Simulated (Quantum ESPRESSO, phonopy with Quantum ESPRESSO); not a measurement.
# SiC (F-43m): a volume series of phonon spectra, part 7 of 9

Aim: how the vibrations of SiC shift with volume, and the expansion that follows.

Quantum ESPRESSO 7.5; DFT PBE+D3(BJ), scalar-relativistic, plane waves, GBRV ultrasoft pseudopotentials.

So far. Step 15 (Ground state at this cell, V/V0 0.985): The run ends at a pressure of 3.44 GPa. Step 17 (Zone-centre response): The Born charges sum to zero within 0.0022 e; the rest is removed before use. Acoustic frequencies in this log differ from zero by the error of the sum rule, which ph.x does not impose.

## (18) Forces on a displaced cell

One atom (for the harmonic constants) or a pair of atoms (for the cubic ones) is moved by a few hundredths of an ångström; the forces on all atoms give a column of force constants. The threshold is tight because the forces are small.

System of this step: SiC. The cell holds 54 atoms: 27 Si and 27 C. Cell: a = 9.175 Å, b = 9.175 Å, c = 9.175 Å, α = 60.0°, β = 60.0°, γ = 60.0°. It derives from SiC, repeated 3×3×3.

disp-00001.in reads:

```
&control
   calculation = 'scf'
   prefix = 'x'
   outdir = './tmp'
   pseudo_dir = './pseudo'
   tprnfor = .true.
   disk_io = 'none'
/
&system
   ibrav = 0
   nat = 54
   ntyp = 2
   ecutwfc = 45.0
   ecutrho = 270.0
   occupations = 'fixed'
   nbnd = 110
   vdw_corr = 'grimme-d3'
   dftd3_version = 4
   dftd3_threebody = .false.
/
&electrons
   conv_thr = 1.0d-11
   mixing_beta = 0.7
   electron_maxstep = 100
/
ATOMIC_SPECIES
 Si     28.0850  Si.upf
 C      12.0110  C.upf
CELL_PARAMETERS angstrom
     0.000000000    6.487847238    6.487847238
     6.487847238    0.000000000    6.487847238
     6.487847238    6.487847238    0.000000000
ATOMIC_POSITIONS crystal
 Si     0.002179789   0.000000000   0.000000000
 Si     0.333333333   0.000000000   0.000000000
 Si     0.666666667   0.000000000   0.000000000
 Si     0.000000000   0.333333333   0.000000000
 Si     0.333333333   0.333333333   0.000000000
 Si     0.666666667   0.333333333   0.000000000
 Si     0.000000000   0.666666667   0.000000000
 Si     0.333333333   0.666666667   0.000000000
 Si     0.666666667   0.666666667   0.000000000
 Si     0.000000000   0.000000000   0.333333333
 Si     0.333333333   0.000000000   0.333333333
 Si     0.666666667   0.000000000   0.333333333
 Si     0.000000000   0.333333333   0.333333333
 Si     0.333333333   0.333333333   0.333333333
 Si     0.666666667   0.333333333   0.333333333
 Si     0.000000000   0.666666667   0.333333333
 Si     0.333333333   0.666666667   0.333333333
 Si     0.666666667   0.666666667   0.333333333
 Si     0.000000000   0.000000000   0.666666667
 Si     0.333333333   0.000000000   0.666666667
 Si     0.666666667   0.000000000   0.666666667
 Si     0.000000000   0.333333333   0.666666667
 Si     0.333333333   0.333333333   0.666666667
 Si     0.666666667   0.333333333   0.666666667
 Si     0.000000000   0.666666667   0.666666667
 Si     0.333333333   0.666666667   0.666666667
 Si     0.666666667   0.666666667   0.666666667
 C      0.083333333   0.083333333   0.083333333
 C      0.416666667   0.083333333   0.083333333
 C      0.750000000   0.083333333   0.083333333
 C      0.083333333   0.416666667   0.083333333
 C      0.416666667   0.416666667   0.083333333
 C      0.750000000   0.416666667   0.083333333
 C      0.083333333   0.750000000   0.083333333
 C      0.416666667   0.750000000   0.083333333
 C      0.750000000   0.750000000   0.083333333
 C      0.083333333   0.083333333   0.416666667
 C      0.416666667   0.083333333   0.416666667
 C      0.750000000   0.083333333   0.416666667
 C      0.083333333   0.416666667   0.416666667
 C      0.416666667   0.416666667   0.416666667
 C      0.750000000   0.416666667   0.416666667
 C      0.083333333   0.750000000   0.416666667
 C      0.416666667   0.750000000   0.416666667
 C      0.750000000   0.750000000   0.416666667
 C      0.083333333   0.083333333   0.750000000
 C      0.416666667   0.083333333   0.750000000
 C      0.750000000   0.083333333   0.750000000
 C      0.083333333   0.416666667   0.750000000
 C      0.416666667   0.416666667   0.750000000
 C      0.750000000   0.416666667   0.750000000
 C      0.083333333   0.750000000   0.750000000
 C      0.416666667   0.750000000   0.750000000
 C      0.750000000   0.750000000   0.750000000
K_POINTS automatic
 3 3 3 0 0 0
```

Command:

```sh
OMP_NUM_THREADS=1 mpirun -n 4 pw.x -nk 4 -in disp-00001.in > disp-00001.out
```

The log of the run:

```text
[banner, memory and clock lines left out]
Program PWSCF v.7.5

     Message from routine setup:
     using ibrav=0 with symmetry is DISCOURAGED, use correct ibrav instead

     G-vector sticks info

     bravais-lattice index     =            0
     lattice parameter (alat)  =      17.3386  a.u.
     unit-cell volume          =    3685.7718 (a.u.)^3
     number of atoms/cell      =           54
     number of atomic types    =            2
     number of electrons       =       216.00
[...]
atom    1 type  1   force =    -0.00050672   -0.01470799   -0.01470799
     atom    2 type  1   force =    -0.00028808    0.00153386    0.00153386
     atom    3 type  1   force =     0.00029483    0.00150265    0.00150265
[...]
atom   53 type  2   force =     0.00013829    0.00001104    0.00001104
     atom   54 type  2   force =     0.00000079   -0.00003412   -0.00003412

     Total force =     0.023894     Total SCF correction =     0.000002
     Message from routine punch:
     Nothing written, as per user request (disk_io='none')
[key lines of the parts left out:]
!    total energy              =    -571.35436128 Ry
convergence has been achieved in  17 iterations
```

Elapsed: 9.5 min, on 4 MPI ranks of Arm Neoverse V2, shared host.

## (19) Lattice dynamics at this volume, V/V0 0.985

This step: DFT PBE+D3(BJ), scalar-relativistic, plane waves, GBRV ultrasoft pseudopotentials (phonopy with Quantum ESPRESSO 4.10.0 / 7.5).

It took 9.5 min on 8 threads.

Phonopy, LO-TO term from ph.x's tensors. The phonon branches at the labelled points (cm⁻¹):

```
    point  branch 1  branch 2  branch 3  branch 4  branch 5  branch 6
        Γ         0         0         0       809       809       984
        X       369       369       632       787       787       863
        U       351       445       575       778       779       873
jump to K       351       445       575       778       779       873
        Γ         0         0         0       809       809       984
        L       266       266       616       784       784       859
        W       398       436       559       767       793       869
        X       369       369       632       787       787       863
```

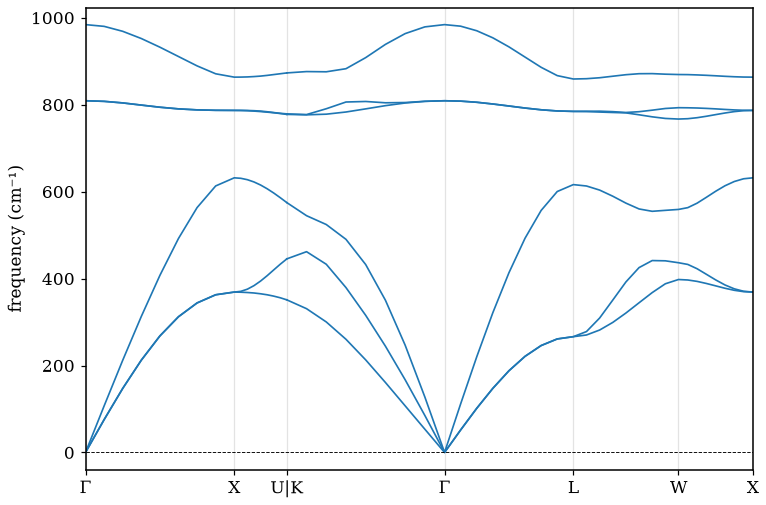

Phonon branches along the path.

No mode is imaginary beyond numerical noise along the path. The highest zone-centre mode (no LO–TO term) moved by +1.7 % for a volume change of -1.5 %.

The time given is that of the 2 pw.x runs on displaced cells behind this step.

## (20) Self-consistent run, V/V0 1.03

A tight ground state at this cell gives the energy of this member; its pressure is the stress at this cutoff, which can carry an offset from the finite basis.

This step: DFT PBE+D3(BJ), scalar-relativistic, plane waves, GBRV ultrasoft pseudopotentials (Quantum ESPRESSO 7.5).

System of this step: SiC. Symmetry: F-43m, No. 216, cubic system. Conventional cell: a = 4.390 Å, b = 4.390 Å, c = 4.390 Å, α = 90.00°, β = 90.00°, γ = 90.00°. Si has 4 C at 1.90 Å nearest. Nearest to C lie 4 Si at 1.90 Å. Farther neighbours are not listed.

scf.in reads:

```
&control
   calculation = 'scf'
   prefix = 'x'
   outdir = './tmp'
   pseudo_dir = './pseudo'
   tprnfor = .true.
   tstress = .true.
/
&system
   ibrav = 0
   nat = 2
   ntyp = 2
   ecutwfc = 45.0
   ecutrho = 270.0
   occupations = 'fixed'
   nbnd = 6
   vdw_corr = 'grimme-d3'
   dftd3_version = 4
   dftd3_threebody = .false.
/
&electrons
   conv_thr = 1.0d-12
   mixing_beta = 0.7
   electron_maxstep = 100
/
ATOMIC_SPECIES
 Si     28.0850  Si.upf
 C      12.0110  C.upf
CELL_PARAMETERS angstrom
     0.000000000    2.195059813    2.195059813
     2.195059813    0.000000000    2.195059813
     2.195059813    2.195059813    0.000000000
ATOMIC_POSITIONS crystal
 Si     0.000000000   0.000000000   0.000000000
 C      0.250000000   0.250000000   0.250000000
K_POINTS automatic
 12 12 12 0 0 0
```

Command:

```sh
OMP_NUM_THREADS=1 mpirun -n 8 pw.x -nk 8 -in scf.in > scf.out
```

The log of the run:

```text
[banner, memory and clock lines left out]
Program PWSCF v.7.5

     Message from routine setup:
     using ibrav=0 with symmetry is DISCOURAGED, use correct ibrav instead

     G-vector sticks info

     bravais-lattice index     =            0
     lattice parameter (alat)  =       5.8662  a.u.
     unit-cell volume          =     142.7466 (a.u.)^3
     number of atoms/cell      =            2
     number of atomic types    =            2
     number of electrons       =         8.00
[...]
atom    2 type  2   force =     0.00000000    0.00000000    0.00000000

     Total force =     0.000000     Total SCF correction =     0.000000

     Computing stress (Cartesian axis) and pressure

          total   stress  (Ry/bohr**3)                   (kbar)     P=      -61.80
[...]
0.00000000  -0.00042009  -0.00000000            0.00      -61.80       -0.00
  -0.00000000  -0.00000000  -0.00042009           -0.00       -0.00      -61.80

     XML data file, charge density, pseudopotentials, collected wavefunctions
[key lines of the parts left out:]
!    total energy              =     -21.16070528 Ry
convergence has been achieved in  13 iterations
```

It took 2 s on 8 MPI ranks.

The run ends at a pressure of -6.18 GPa.

## (21) Ph1.030 field d3hess

d3hess.in reads:

```
&input
   prefix = 'x'
   outdir = './tmp'
   step = 0.001
/
```

Command:

```sh
d3hess.x -in d3hess.in > d3hess.out
```

The log of the run:

```text
[banner, memory and clock lines left out]
Program d3hess v.7.5

     ./tmp/x.save/

     IMPORTANT: XC functional enforced from input :
     Exchange-correlation= PBE
                           (   1   4   3   4   0   0   0)
     Any further DFT definition will be discarded
     Please, verify this is what you really want

     G-vector sticks info

     Differentiation step:           0.001000000000
     DFT-D3 version:    4
     DFT-D3 threebody: F
     Using a general (and memory consuming) algorithm for any q

 |G(force)| =   8.8090471068194599E-003  supercell gradient
[...]
|H(unit cell)| =   3.8134070110427140E-007
[...]
|H(unit cell)| =   3.8134070109977386E-007
     Displacement step:    2   3  -1

 |G(force)| =   8.8094667551168581E-003  supercell gradient
 |G(force)| =   1.9877382052237121E-007  supercell gradient for atoms in the unit cell
 |G(force)| =   1.9877382052237121E-007  unit cell gradient
     Displacement step:    2   3   1

 |G(force)| =   8.8089995608091800E-003  supercell gradient
 |G(force)| =   1.8807213914280064E-007  supercell gradient for atoms in the unit cell
 |G(force)| =   1.8807213914280064E-007  unit cell gradient
 |H(unit cell)| =   3.8134070110020940E-007

     Writing Hessian on file: ./tmp/x.hess
```

The job ended after 2.4 s (1 thread).

## (22) Zone-centre response

In a polar crystal the Born charges and ε∞ give the long-range dipole term that a finite supercell misses. They are those of this k-mesh and were not tested on a denser one; where the gap is small they converge slowly, and the LO modes with them.

ph.in reads:

```
phonons
&inputph
   prefix = 'x'
   outdir = './tmp'
   fildyn = 'x.dyn'
   tr2_ph = 1.0d-18
   epsil = .true.
/
0.000000000 0.000000000 0.000000000
```

scf.in is that of step 20.

Command:

```sh
OMP_NUM_THREADS=1 mpirun -n 8 ph.x -nk 8 -in ph.in > ph.out
```

The log of the run:

```text
[banner, memory and clock lines left out]
Program PHONON v.7.5

     ./tmp/x.save/

     IMPORTANT: XC functional enforced from input :
     Exchange-correlation= PBE
                           (   1   4   3   4   0   0   0)
     Any further DFT definition will be discarded
     Please, verify this is what you really want

     G-vector sticks info

     Reading collected, re-writing distributed wavefunctions in ./tmp/

     Number and degeneracy of irreps per q-point
       N         xq(1)         xq(2)         xq(3)   N irreps
[...]
freq (    1) =       0.083541 [THz] =       2.786640 [cm-1]
     freq (    2) =       0.083541 [THz] =       2.786640 [cm-1]
     freq (    3) =       0.083541 [THz] =       2.786640 [cm-1]
     freq (    4) =      23.050097 [THz] =     768.868490 [cm-1]
     freq (    5) =      23.050097 [THz] =     768.868490 [cm-1]
     freq (    6) =      23.050097 [THz] =     768.868490 [cm-1]
 **************************************************************************

     Mode symmetry, T_d (-43m)  point group:

     freq (   1-   3) =          2.8  [cm-1]   --> T_2  G_15 P_4   I+R
     freq (   4-   6) =        768.9  [cm-1]   --> T_2  G_15 P_4   I+R
```

The job ended after 15 s (8 MPI ranks).

The Born charges sum to zero within 0.0021 e; the rest is removed before use. Acoustic frequencies in this log differ from zero by the error of the sum rule, which ph.x does not impose.

## (23) Forces on a displaced cell

One atom (for the harmonic constants) or a pair of atoms (for the cubic ones) is moved by a few hundredths of an ångström; the forces on all atoms give a column of force constants. The threshold is tight because the forces are small.

System of this step: SiC. The cell holds 54 atoms: 27 Si and 27 C. Cell: a = 9.313 Å, b = 9.313 Å, c = 9.313 Å, α = 60.0°, β = 60.0°, γ = 60.0°. It derives from SiC, repeated 3×3×3.

Edit disp-00001.in of step 18 so:

```diff
@@ -29,7 +29,7 @@
 CELL_PARAMETERS angstrom
-     0.000000000    6.487847238    6.487847238
-     6.487847238    0.000000000    6.487847238
-     6.487847238    6.487847238    0.000000000
+     0.000000000    6.585179440    6.585179440
+     6.585179440    0.000000000    6.585179440
+     6.585179440    6.585179440    0.000000000
 ATOMIC_POSITIONS crystal
- Si     0.002179789   0.000000000   0.000000000
+ Si     0.002147570   0.000000000   0.000000000
  Si     0.333333333   0.000000000   0.000000000
```

Command:

```sh
OMP_NUM_THREADS=1 mpirun -n 4 pw.x -nk 4 -in disp-00001.in > disp-00001.out
```

The log of the run:

```text
[banner, memory and clock lines left out]
Program PWSCF v.7.5

     Message from routine setup:
     using ibrav=0 with symmetry is DISCOURAGED, use correct ibrav instead

     G-vector sticks info

     bravais-lattice index     =            0
     lattice parameter (alat)  =      17.5987  a.u.
     unit-cell volume          =    3854.1573 (a.u.)^3
     number of atoms/cell      =           54
     number of atomic types    =            2
     number of electrons       =       216.00
[...]
atom    1 type  1   force =    -0.00044163   -0.01337942   -0.01337942
     atom    2 type  1   force =    -0.00028021    0.00144295    0.00144295
     atom    3 type  1   force =     0.00028605    0.00141388    0.00141388
[...]
atom   53 type  2   force =     0.00012915    0.00001018    0.00001018
     atom   54 type  2   force =     0.00000069   -0.00003304   -0.00003304

     Total force =     0.021593     Total SCF correction =     0.000002
     Message from routine punch:
     Nothing written, as per user request (disk_io='none')
[key lines of the parts left out:]
!    total energy              =    -571.33790366 Ry
convergence has been achieved in  17 iterations
```

It took 9.8 min on 4 MPI ranks.

## (24) Phonons, V/V0 1.03

This step: DFT PBE+D3(BJ), scalar-relativistic, plane waves, GBRV ultrasoft pseudopotentials (phonopy with Quantum ESPRESSO 4.10.0 / 7.5).

Elapsed: 9.8 min, on 8 threads; 76 min of CPU time.

No mode is imaginary beyond numerical noise along the path. The highest zone-centre mode (no LO–TO term) moved by -3.3 % for a volume change of +3.0 %.

The time given is that of the 2 pw.x runs on displaced cells behind this step.

## (25) Ground state at this cell, V/V0 0.97

A tight ground state at this cell gives the energy of this member; its pressure is the stress at this cutoff, which can carry an offset from the finite basis.

This step: DFT PBE+D3(BJ), scalar-relativistic, plane waves, GBRV ultrasoft pseudopotentials (Quantum ESPRESSO 7.5).

System of this step: SiC. The structure is cubic, space group F-43m (No. 216). The conventional cell has a = 4.303 Å, b = 4.303 Å, c = 4.303 Å, α = 90.00°, β = 90.00°, γ = 90.00°. Nearest to Si lie 4 C at 1.86 Å. C has 4 Si at 1.86 Å nearest. Farther neighbours are not listed.

Edit scf.in of step 22 so:

```diff
@@ -29,5 +29,5 @@
 CELL_PARAMETERS angstrom
-     0.000000000    2.195059813    2.195059813
-     2.195059813    0.000000000    2.195059813
-     2.195059813    2.195059813    0.000000000
+     0.000000000    2.151581800    2.151581800
+     2.151581800    0.000000000    2.151581800
+     2.151581800    2.151581800    0.000000000
 ATOMIC_POSITIONS crystal
```

Command:

```sh
OMP_NUM_THREADS=1 mpirun -n 8 pw.x -nk 8 -in scf.in > scf.out
```

The log of the run:

```text
[banner, memory and clock lines left out]
Program PWSCF v.7.5

     Message from routine setup:
     using ibrav=0 with symmetry is DISCOURAGED, use correct ibrav instead

     G-vector sticks info

     bravais-lattice index     =            0
     lattice parameter (alat)  =       5.7501  a.u.
     unit-cell volume          =     134.4312 (a.u.)^3
     number of atoms/cell      =            2
     number of atomic types    =            2
     number of electrons       =         8.00
[...]
atom    2 type  2   force =     0.00000000    0.00000000   -0.00000000

     Total force =     0.000000     Total SCF correction =     0.000000

     Computing stress (Cartesian axis) and pressure

          total   stress  (Ry/bohr**3)                   (kbar)     P=       71.50
[...]
-0.00000000   0.00048607  -0.00000000           -0.00       71.50       -0.00
  -0.00000000  -0.00000000   0.00048607           -0.00       -0.00       71.50

     XML data file, charge density, pseudopotentials, collected wavefunctions
[key lines of the parts left out:]
!    total energy              =     -21.16055579 Ry
convergence has been achieved in  19 iterations
```

Wall time 2.3 s (8 MPI ranks); 17 s of CPU time.

The run ends at a pressure of 7.15 GPa.

## (26) Ph0.970 field d3hess

d3hess.in is that of step 21.

Command:

```sh
d3hess.x -in d3hess.in > d3hess.out
```

The log of the run:

```text
[banner, memory and clock lines left out]
Program d3hess v.7.5

     ./tmp/x.save/

     IMPORTANT: XC functional enforced from input :
     Exchange-correlation= PBE
                           (   1   4   3   4   0   0   0)
     Any further DFT definition will be discarded
     Please, verify this is what you really want

     G-vector sticks info

     Differentiation step:           0.001000000000
     DFT-D3 version:    4
     DFT-D3 threebody: F
     Using a general (and memory consuming) algorithm for any q

 |G(force)| =   9.1848733735055543E-003  supercell gradient
[...]
|H(unit cell)| =   1.3615163647144781E-007
[...]
|H(unit cell)| =   1.3615163646717707E-007
     Displacement step:    2   3  -1

 |G(force)| =   9.1851262514715745E-003  supercell gradient
 |G(force)| =   7.3409984576037860E-008  supercell gradient for atoms in the unit cell
 |G(force)| =   7.3409984576037860E-008  unit cell gradient
     Displacement step:    2   3   1

 |G(force)| =   9.1847464590412969E-003  supercell gradient
 |G(force)| =   6.8166643392959700E-008  supercell gradient for atoms in the unit cell
 |G(force)| =   6.8166643392959700E-008  unit cell gradient
 |H(unit cell)| =   1.3615163646997204E-007

     Writing Hessian on file: ./tmp/x.hess
```

Run time: 2.6 s. Hardware: 1 thread.

## (27) Born charges and dielectric tensor

In a polar crystal the Born charges and ε∞ give the long-range dipole term that a finite supercell misses. They are those of this k-mesh and were not tested on a denser one; where the gap is small they converge slowly, and the LO modes with them.

ph.in is that of step 22.

scf.in is that of step 25.

Command:

```sh
OMP_NUM_THREADS=1 mpirun -n 8 ph.x -nk 8 -in ph.in > ph.out
```

The log of the run:

```text
[banner, memory and clock lines left out]
Program PHONON v.7.5

     ./tmp/x.save/

     IMPORTANT: XC functional enforced from input :
     Exchange-correlation= PBE
                           (   1   4   3   4   0   0   0)
     Any further DFT definition will be discarded
     Please, verify this is what you really want

     G-vector sticks info

     Reading collected, re-writing distributed wavefunctions in ./tmp/

     Number and degeneracy of irreps per q-point
       N         xq(1)         xq(2)         xq(3)   N irreps
[...]
freq (    1) =       0.031757 [THz] =       1.059315 [cm-1]
     freq (    2) =       0.031757 [THz] =       1.059315 [cm-1]
     freq (    3) =       0.031757 [THz] =       1.059315 [cm-1]
     freq (    4) =      24.669346 [THz] =     822.880817 [cm-1]
     freq (    5) =      24.669346 [THz] =     822.880817 [cm-1]
     freq (    6) =      24.669346 [THz] =     822.880817 [cm-1]
 **************************************************************************

     Mode symmetry, T_d (-43m)  point group:

     freq (   1-   3) =          1.1  [cm-1]   --> T_2  G_15 P_4   I+R
     freq (   4-   6) =        822.9  [cm-1]   --> T_2  G_15 P_4   I+R
```

Wall time 13 s (8 MPI ranks); 1.8 min of CPU time.

ε∞:

```
6.86 0.00 0.00
0.00 6.86 0.00
0.00 0.00 6.86
```

The Born charges sum to zero within 0.0023 e; the rest is removed before use. Acoustic frequencies in this log differ from zero by the error of the sum rule, which ph.x does not impose.

(Part 7 of 9 ends here.)

[Logs are printed without paths, hosts, clocks, repeated set-up lines and the standing remarks that a program may print on its own settings, such as how far it seeks lower states.]

[Hosts, paths, dates, database ids (printed as entryN), source tags and the programs' standing remarks are cut or masked in the printed files.]

[A step with changed settings may run another functional than the one named; its input shows which.]

[Of the runs on displaced cells, only some may be shown.]
